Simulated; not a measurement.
**A ladder of methods for C2H7BO2 (SMILES COB(C)O)**

C2H7BO2 has 12 atoms, charge 0, and is taken as a singlet. As SMILES, `COB(C)O`. The shape is that of a PBE0-D4/def2-TZVP optimisation. This is one conformer, not always the lowest.

Quantity: the HOMO–LUMO gap, in eV. The values are calculated.

```tsv
level	kind	program	value (eV)	CPU time
HF/6-31G* (spherical functions)	Hartree–Fock	unnamed code	18.32	2.8 s
BLYP/6-31G* (spherical functions)	GGA	unnamed code	7.40	8.2 s
revPBE/6-31G* (spherical functions)	GGA	unnamed code	7.42	8.5 s
r2SCAN/6-31G* (spherical functions)	meta-GGA	unnamed code	8.16	16 s
B3LYP/6-31G* (spherical functions)	global hybrid	unnamed code	9.57	8.9 s
BHLYP/6-31G* (spherical functions)	global hybrid	unnamed code	12.84	8.7 s
B3LYP/6-31G* (Cartesian functions)	global hybrid	unnamed code	9.57	9.1 s
CAM-B3LYP/6-31G* (spherical functions)	range-separated hybrid	unnamed code	12.76	10 s
```

The values span 7.40 to 18.32 eV. Orbital gaps aren't excitation energies; they tend to grow with the share of exact exchange. CPU times are rough (shared hosts).

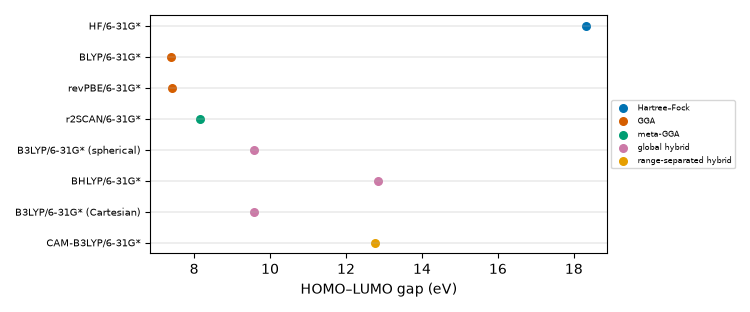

The values of the table, level by level.

Hardware used for the timed runs behind this: one thread of Arm Neoverse V1. The machines were shared, and the program was a development build.
